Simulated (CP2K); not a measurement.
**CH5NO2Zn (SMILES N[CH](O)[Zn][OH]): GFN1-xTB**

What is the vertical singlet–triplet gap of CH5NO2Zn at GFN1-xTB? 

The calculation is run with CP2K 2026.2.

4 further runs of the same task are left out: 1 that didn't finish, 3 set aside as unsound or not needed.

### Step 1. The structure to begin with

CH5NO2Zn has 10 atoms, charge 0, and is taken as a singlet. SMILES: `N[CH](O)[Zn][OH]`. Geometry: a GFN2-xTB relaxation, a rough one for these elements and not checked as a minimum. This is one conformer, not always the lowest.

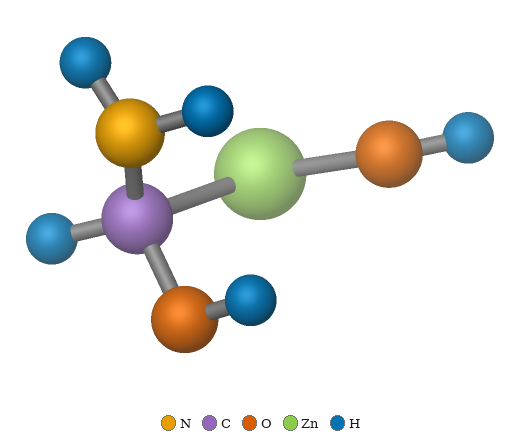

Viewed from a chosen angle; nitrogen amber, carbon purple, oxygen orange, zinc green, hydrogen blue.

### Step 2. The energy at GFN1-xTB

The input, molecule.inp:

```
&GLOBAL
    PROJECT_NAME molecule
    RUN_TYPE ENERGY
    PRINT_LEVEL MEDIUM
&END GLOBAL

&FORCE_EVAL
    METHOD Quickstep
    &DFT
        # Quickstep
        &QS
            METHOD XTB
            EPS_DEFAULT 1.0E-10
            &XTB
                GFN_TYPE 1
                CHECK_ATOMIC_CHARGES F
            &END XTB
        &END QS
        # isolated system
        &POISSON
            PERIODIC NONE
            POISSON_SOLVER ANALYTIC
        &END POISSON
        &SCF
            SCF_GUESS ATOMIC
            EPS_SCF 1.0E-06
            MAX_SCF 40
            &OT
                MINIMIZER CG
                PRECONDITIONER FULL_ALL
            &END OT
            &OUTER_SCF
                EPS_SCF 1.0E-06
                MAX_SCF 10
            &END OUTER_SCF
        &END SCF
        &PRINT
            &MOMENTS
                PERIODIC F
                REFERENCE COM
                MAX_MOMENT 1
            &END MOMENTS
            &MO_CUBES
                NLUMO 3
                NHOMO -1
                WRITE_CUBE F
            &END MO_CUBES
            &HIRSHFELD OFF
            &END HIRSHFELD
        &END PRINT
    &END DFT
    &SUBSYS
        &CELL
            ABC 14.9 14.5 16.5
            PERIODIC NONE
        &END CELL
        &COORD
            N     -0.437420     0.853400     1.071400
            C     -0.322910    -0.529780     0.803810
            O      0.988980    -0.964720     0.877030
            Zn    -0.743090    -0.950460    -1.220710
            O      0.456260     0.126380    -2.078380
            H      0.081110     1.429160     0.417400
            H     -1.390000     1.176550     1.159920
            H     -0.897230    -1.102580     1.531110
            H      1.548550    -0.321800     0.420110
            H      0.715740     0.283830    -2.981700
        &END COORD
        &TOPOLOGY
            &CENTER_COORDINATES
            &END CENTER_COORDINATES
        &END TOPOLOGY
    &END SUBSYS
&END FORCE_EVAL
```

Launch:

```
$ OMP_NUM_THREADS=1 cp2k.psmp molecule.inp > molecule.out
```

Standard output:

```text
CP2K| version string:                                       CP2K version 2026.2
[...]
 GLOBAL| Method name                                                        CP2K
[...]
 GLOBAL| Run type                                                         ENERGY
[...]
                             - Atoms:                                         10
[...]
                             - Spherical basis functions:                     30
[...]
 Number of electrons:                                                         28
[...]
     1 OT CG       0.15E+00    0.0     0.12380787       -17.9307936263 -1.79E+01
[...]
    17 OT CG       0.73E-01    0.0     0.00000097       -18.1714674122 -4.49E-11
  *** SCF run converged in    17 steps ***
[...]
 TB_DIPOLE| Moment [Debye]         -2.58919214       0.14065431      -0.01915345
 TB_DIPOLE| Derivative [a.u.]       0.00000000       0.00000000       0.00000000
[...]
 ENERGY| Total FORCE_EVAL ( QS ) energy [hartree]            -18.171467412232797
[...]
```

Run time: 0.85 s. Hardware: 1 thread of Arm Neoverse N1, shared host; peak memory 0.15 GiB.

### Step 3. The triplet at the same level

The input, calc.inp:

```
&GLOBAL
 PROJECT calc
 RUN_TYPE ENERGY
 PRINT_LEVEL MEDIUM
&END GLOBAL

&FORCE_EVAL
 METHOD QS
 &DFT
  CHARGE 0
  MULTIPLICITY 3
  UNRESTRICTED_KOHN_SHAM T
  &QS
   METHOD XTB
   EPS_DEFAULT 1.0E-10
   &XTB
    GFN_TYPE 1
    CHECK_ATOMIC_CHARGES F
   &END XTB
  &END QS
  &POISSON
   PERIODIC NONE
   POISSON_SOLVER ANALYTIC
  &END POISSON
  &SCF
   SCF_GUESS ATOMIC
   EPS_SCF 1.0E-06
   MAX_SCF 50
   &OT ON
    MINIMIZER DIIS
    PRECONDITIONER FULL_SINGLE_INVERSE
   &END OT
   &OUTER_SCF
    EPS_SCF 1.0E-06
    MAX_SCF 8
   &END OUTER_SCF
  &END SCF
  &PRINT
   &MOMENTS
    PERIODIC F
    REFERENCE COM
    MAX_MOMENT 1
   &END MOMENTS
   &MO_CUBES
    NLUMO 3
    NHOMO -1
    WRITE_CUBE F
   &END MO_CUBES
   &HIRSHFELD OFF
   &END HIRSHFELD
  &END PRINT
 &END DFT
 &SUBSYS
  &CELL
   ABC [angstrom] 14.9 14.5 16.5
   PERIODIC NONE
  &END CELL
  &COORD
   N     -0.437420     0.853400     1.071400
   C     -0.322910    -0.529780     0.803810
   O      0.988980    -0.964720     0.877030
   Zn    -0.743090    -0.950460    -1.220710
   O      0.456260     0.126380    -2.078380
   H      0.081110     1.429160     0.417400
   H     -1.390000     1.176550     1.159920
   H     -0.897230    -1.102580     1.531110
   H      1.548550    -0.321800     0.420110
   H      0.715740     0.283830    -2.981700
  &END COORD
  &TOPOLOGY
   &CENTER_COORDINATES
   &END CENTER_COORDINATES
  &END TOPOLOGY
 &END SUBSYS
&END FORCE_EVAL
```

Launch:

```
$ OMP_NUM_THREADS=1 cp2k.psmp calc.inp > calc.out
```

Standard output:

```text
CP2K| version string:                                       CP2K version 2026.2
[...]
 GLOBAL| Method name                                                        CP2K
[...]
 GLOBAL| Run type                                                         ENERGY
[...]
                             - Atoms:                                         10
[...]
                             - Spherical basis functions:                     30
[...]
 Number of electrons:                                                         15
[...]
     1 OT DIIS     0.80E-01    0.0     0.06079219       -17.8423391479 -1.78E+01
[...]
    19 OT DIIS     0.80E-01    0.0     0.00000056       -18.0714008495 -2.60E-10
  *** SCF run converged in    19 steps ***
[...]
 TB_DIPOLE| Moment [Debye]         -2.26056019       0.75404900       0.36263563
 TB_DIPOLE| Derivative [a.u.]       0.00000000       0.00000000       0.00000000
[...]
 ENERGY| Total FORCE_EVAL ( QS ) energy [hartree]            -18.071400849497635
[...]
```

Run time: 1.1 s. Hardware: 1 thread of Arm Neoverse N1, shared host; peak memory 0.15 GiB.

### Step 4. Results

Level: GFN1-xTB.

| quantity | value |
| --- | --- |
| singlet: total energy | -18.17147 Eh |
| singlet: dipole moment (from atomic charges alone) | 2.59 D |
| singlet: HOMO energy | -9.90 eV |
| singlet: dispersion energy | -7.70 kJ/mol |
| triplet: total energy | -18.07140 Eh |
| triplet: dipole moment (from atomic charges alone) | 2.41 D |
| triplet: HOMO energy (highest over α and β) | -7.13 eV |
| triplet: dispersion energy | -7.70 kJ/mol |
| vertical energy of the triplet above the singlet | 2.723 eV |

In words: The method runs without spin polarisation, so open shells lack the exchange term that lowers high spin: such gaps come out too high and can have the wrong sign. At this shape the triplet lies 2.72 eV (263 kJ/mol) above the singlet. The dipole (singlet) comes from point charges on the atoms alone, without atomic dipoles, so it is partial. The dipole (triplet) comes from point charges on the atoms alone, without atomic dipoles, so it is partial.
